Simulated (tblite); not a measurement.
# Geometry relaxation of C3H12O3Si3

- system: C3H12O3Si3
- method: GFN2-xTB geometry optimisation, gas phase (tblite 0.8.0)

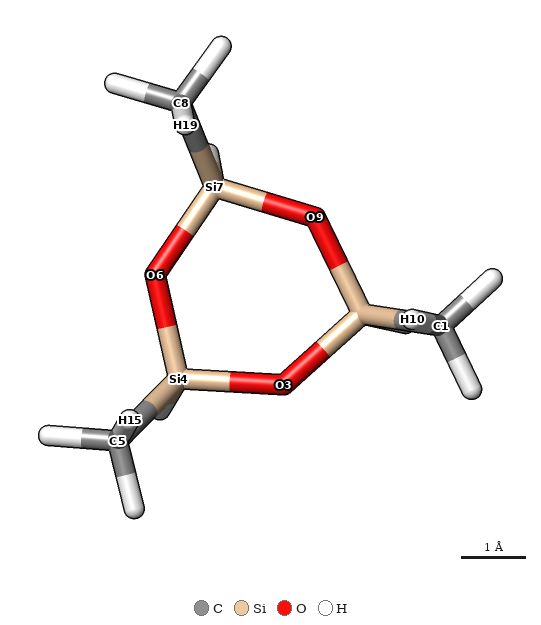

Fig. 1: The input geometry (stick view, seen on its broad side; atoms are numbered from 1 in the order of the input).

### Results in brief

| quantity | value |
| --- | --- |
| outcome | converged |
| total energy | −823.1780 eV |
| hardware | 1 CPU thread, shared host |
| wall time | 0.58 s |
| peak memory | 1.3 GiB |

### The input
```
{"job": {"xc": "GFN2-xTB", "basis": "xTB", "kind": "relax"}, "charge": 0, "multiplicity": 1}
C     -2.842300    -1.047100     0.942700
Si    -1.635600    -0.837700    -0.441600
O     -1.245200     0.756600    -0.722100
Si     0.184500     1.538700    -1.092900
C      0.358600     3.150100    -0.202600
O      1.402300     0.457400    -0.698900
Si     1.409100    -1.184200    -0.402400
C      2.528400    -1.649600     1.006600
O     -0.178100    -1.623800    -0.123700
H     -2.465500    -0.633900     1.884200
H     -3.085000    -2.102000     1.111400
H     -3.792800    -0.532000     0.718400
H     -2.205300    -1.410600    -1.664600
H      0.231500     1.760000    -2.549600
H      0.329500     3.027500     0.877900
H     -0.452100     3.837100    -0.471000
H      1.308400     3.639700    -0.460800
H      1.861100    -1.878800    -1.630200
H      2.214100    -1.160600     1.936800
H      3.561900    -1.361400     0.803200
H      2.503800    -2.728400     1.178500
```

The first line tells a small driver script what to run in tblite; the rest is the geometry in Å.

Run as:
```bash
OMP_NUM_THREADS=1 python <driver script> task.json out
```

### Output
```
step      E/eV     max force
  0    -822.82692    2.080
  1    -822.98635    0.544
  2    -823.02068    0.383
  3    -823.04454    0.334
  4    -823.06165    0.303
  5    -823.07880    0.282
  6    -823.09409    0.262
  7    -823.11145    0.300
  8    -823.12454    0.263
  9    -823.13143    0.119
 10    -823.13470    0.120
 11    -823.13771    0.134
 12    -823.14212    0.162
 13    -823.14739    0.155
 14    -823.15179    0.131
 15    -823.15445    0.109
 16    -823.15639    0.108
 17    -823.15814    0.085
 18    -823.15914    0.048
 19    -823.15949    0.033
 20    -823.15949    0.033
 21    -823.15960    0.030
 22    -823.16006    0.035
 23    -823.16017    0.034
 24    -823.16047    0.036
 25    -823.16062    0.033
 26    -823.16080    0.029
 27    -823.16096    0.032
 28    -823.16117    0.032
 29    -823.16143    0.034
 30    -823.16178    0.041
 31    -823.16231    0.054
 32    -823.16315    0.074
 33    -823.16451    0.107
 34    -823.16638    0.124
 35    -823.16834    0.111
 36    -823.17001    0.093
 37    -823.17156    0.099
 38    -823.17312    0.098
 39    -823.17451    0.096
 40    -823.17549    0.063
 41    -823.17617    0.052
 42    -823.17672    0.049
 43    -823.17716    0.045
 44    -823.17744    0.027
 45    -823.17758    0.024
 46    -823.17768    0.027
 47    -823.17777    0.028
 48    -823.17784    0.022
 49    -823.17788    0.009
 50    -823.17789    0.006
 51    -823.17790    0.008
 52    -823.17791    0.006
 53    -823.17792    0.007
 54    -823.17793    0.008
 55    -823.17794    0.008
 56    -823.17796    0.011
 57    -823.17797    0.011
 58    -823.17798    0.006
 59    -823.17799    0.003
```

### Trajectory as extended XYZ (Å, eV, eV/Å), 5 of the 12 frames kept, from step=0 to step=59
```
21
Properties=species:S:1:pos:R:3:forces:R:3 step=0 energy=-822.82692
C    -2.8423   -1.0471    0.9427   -0.8540   0.1340   0.9650
Si   -1.6356   -0.8377   -0.4416    1.9070   0.2900  -0.7750
O    -1.2452    0.7566   -0.7221    0.4950  -0.3290  -0.0540
Si    0.1845    1.5387   -1.0929   -0.1040  -2.0590  -0.2750
C     0.3586    3.1501   -0.2026    0.1350   0.9320   0.5050
O     1.4023    0.4574   -0.6989   -0.6720  -0.1630  -0.0570
Si    1.4091   -1.1842   -0.4024   -1.3180   0.6300  -0.9530
C     2.5284   -1.6496    1.0066    0.2060   0.0120   0.8570
O    -0.1781   -1.6238   -0.1237   -0.1250   0.7940  -0.3450
H    -2.4655   -0.6339    1.8842   -0.1580  -0.1400  -0.1450
H    -3.0850   -2.1020    1.1114    0.1480   0.3390  -0.0710
H    -3.7928   -0.5320    0.7184    0.5190  -0.2460   0.0880
H    -2.2053   -1.4106   -1.6646    0.2370   0.1060  -0.0610
H     0.2315    1.7600   -2.5496   -0.0450  -0.2380   0.1960
H     0.3295    3.0275    0.8779    0.0500   0.0830   0.0070
H    -0.4521    3.8371   -0.4710    0.2710  -0.2310   0.0410
H     1.3084    3.6397   -0.4608   -0.4040  -0.2160   0.1090
H     1.8611   -1.8788   -1.6302   -0.2570   0.2630   0.1510
H     2.2141   -1.1606    1.9368    0.2140  -0.1680  -0.1680
H     3.5619   -1.3614    0.8032   -0.2710  -0.0700   0.0520
H     2.5038   -2.7284    1.1785    0.0240   0.2760  -0.0650
21
Properties=species:S:1:pos:R:3:forces:R:3 step=16 energy=-823.15639
C    -2.7861   -1.0134    0.9560   -0.0100   0.0100   0.0350
Si   -1.5678   -0.8209   -0.4646    0.0330  -0.0060  -0.0210
O    -1.2358    0.7556   -0.7002   -0.0090  -0.0060  -0.0090
Si    0.1782    1.4615   -1.0931   -0.0100  -0.0570  -0.0190
C     0.3528    3.0907   -0.1693   -0.0110   0.0030   0.0300
O     1.3875    0.4561   -0.6719    0.0120  -0.0010  -0.0110
Si    1.3533   -1.1541   -0.4310   -0.0380   0.0180  -0.0570
C     2.4676   -1.6052    1.0149   -0.0100   0.0030   0.0360
O    -0.1803   -1.5958   -0.1075   -0.0020   0.0130  -0.0090
H    -2.4236   -0.6129    1.8957    0.0710   0.0350   0.0440
H    -3.0091   -2.0624    1.1085   -0.0340  -0.0250  -0.0010
H    -3.7116   -0.5035    0.7182   -0.0500  -0.0100  -0.0140
H    -2.0245   -1.3505   -1.7455   -0.0020  -0.0080  -0.0370
H     0.2048    1.5679   -2.5497    0.0010  -0.0100  -0.0070
H     0.3268    2.9860    0.9091    0.0150  -0.0720   0.0750
H    -0.4555    3.7550   -0.4487    0.0150   0.0710  -0.0460
H     1.2925    3.5601   -0.4342   -0.0120   0.0610  -0.0130
H     1.7099   -1.7749   -1.7035   -0.0030  -0.0070  -0.0250
H     2.1807   -1.1315    1.9461   -0.0500   0.0780   0.0550
H     3.4878   -1.3152    0.7958    0.0430  -0.0320   0.0040
H     2.4437   -2.6758    1.1744    0.0520  -0.0570  -0.0110
21
Properties=species:S:1:pos:R:3:forces:R:3 step=32 energy=-823.16315
C    -2.7690   -1.0030    0.9655    0.0150  -0.0010  -0.0170
Si   -1.5727   -0.8306   -0.4840   -0.0060   0.0210  -0.0030
O    -1.2365    0.7448   -0.7298    0.0020   0.0110  -0.0190
Si    0.1772    1.4587   -1.1147   -0.0130   0.0290   0.0200
C     0.3488    3.0758   -0.1515    0.0060  -0.0240  -0.0270
O     1.3860    0.4470   -0.7009    0.0130   0.0500  -0.0280
Si    1.3585   -1.1619   -0.4518   -0.0230   0.0300   0.0050
C     2.4502   -1.5908    1.0232    0.0280  -0.0120   0.0220
O    -0.1786   -1.5996   -0.1414   -0.0330  -0.0460   0.0180
H    -2.3705   -0.5915    1.8889   -0.0130  -0.0030  -0.0200
H    -3.0029   -2.0480    1.1374    0.0330   0.0030   0.0030
H    -3.7015   -0.4948    0.7439    0.0330   0.0220   0.0070
H    -2.0380   -1.3618   -1.7636   -0.0050   0.0010   0.0210
H     0.2049    1.5720   -2.5743    0.0030   0.0070   0.0740
H     0.3237    2.9326    0.9262   -0.0090  -0.0120  -0.0540
H    -0.4502    3.7601   -0.4188   -0.0020  -0.0500   0.0200
H     1.2861    3.5617   -0.4017    0.0010  -0.0340   0.0120
H     1.7173   -1.7878   -1.7199    0.0250  -0.0190  -0.0210
H     2.1382   -1.0981    1.9387   -0.0290   0.0130   0.0090
H     3.4779   -1.3084    0.8288    0.0240   0.0540  -0.0320
H     2.4419   -2.6598    1.1992   -0.0500  -0.0390   0.0090
21
Properties=species:S:1:pos:R:3:forces:R:3 step=42 energy=-823.17672
C    -2.6514   -0.9419    0.9934    0.0260   0.0060  -0.0120
Si   -1.5816   -0.8579   -0.5597   -0.0030   0.0190  -0.0150
O    -1.2438    0.7020   -0.8869    0.0080   0.0120  -0.0060
Si    0.1730    1.4477   -1.1877   -0.0020   0.0040  -0.0260
C     0.3363    2.9673   -0.0773   -0.0080  -0.0480  -0.0090
O     1.3845    0.4100   -0.8560    0.0060   0.0280  -0.0090
Si    1.3658   -1.1842   -0.5260   -0.0250   0.0120  -0.0290
C     2.3510   -1.5067    1.0495   -0.0120   0.0040   0.0130
O    -0.1798   -1.6443   -0.2980   -0.0230  -0.0260   0.0040
H    -2.1552   -0.4997    1.8529   -0.0140  -0.0060   0.0220
H    -2.8883   -1.9722    1.2356   -0.0010   0.0120   0.0040
H    -3.5859   -0.4130    0.8385    0.0120  -0.0110   0.0020
H    -2.1605   -1.4235   -1.7748    0.0290   0.0100   0.0090
H     0.2150    1.6866   -2.6276    0.0000  -0.0120   0.0200
H     0.2962    2.7030    0.9761    0.0070   0.0310   0.0090
H    -0.4629    3.6738   -0.2760    0.0200  -0.0210   0.0000
H     1.2796    3.4711   -0.2616   -0.0280  -0.0140   0.0080
H     1.8262   -1.8657   -1.7303   -0.0040   0.0020  -0.0160
H     1.9480   -0.9661    1.9003   -0.0040   0.0190   0.0400
H     3.3848   -1.2065    0.9231    0.0110   0.0060  -0.0130
H     2.3401   -2.5630    1.2919    0.0040  -0.0260   0.0030
21
Properties=species:S:1:pos:R:3:forces:R:3 step=59 energy=-823.17799
C    -2.6319   -0.9322    0.9983    0.0010  -0.0010   0.0000
Si   -1.5810   -0.8561   -0.5681   -0.0020   0.0010  -0.0020
O    -1.2437    0.7003   -0.9076    0.0000   0.0020   0.0010
Si    0.1750    1.4443   -1.1992    0.0010   0.0030  -0.0010
C     0.3334    2.9461   -0.0665    0.0000   0.0010   0.0010
O     1.3863    0.4048   -0.8777    0.0010   0.0010   0.0010
Si    1.3622   -1.1869   -0.5353    0.0020  -0.0010  -0.0010
C     2.3331   -1.4941    1.0541    0.0000   0.0000   0.0010
O    -0.1829   -1.6516   -0.3149    0.0000   0.0020   0.0020
H    -2.1291   -0.4898    1.8542   -0.0010  -0.0010   0.0000
H    -2.8681   -1.9613    1.2458    0.0000   0.0000   0.0010
H    -3.5678   -0.4040    0.8521    0.0020  -0.0010  -0.0010
H    -2.1610   -1.4238   -1.7800   -0.0020  -0.0010  -0.0010
H     0.2187    1.6954   -2.6354    0.0010  -0.0010   0.0000
H     0.2919    2.6762    0.9853   -0.0010   0.0010   0.0000
H    -0.4656    3.6532   -0.2610   -0.0010  -0.0010   0.0010
H     1.2749    3.4548   -0.2428    0.0000  -0.0010   0.0000
H     1.8301   -1.8702   -1.7360   -0.0010  -0.0030   0.0000
H     1.9238   -0.9479    1.8998    0.0000  -0.0010   0.0010
H     3.3670   -1.1910    0.9307    0.0000   0.0010  -0.0010
H     2.3257   -2.5495    1.3038   -0.0010   0.0000   0.0010
```

Hardware used: one thread of Intel Xeon 6975P-C. The machine was shared with other jobs.
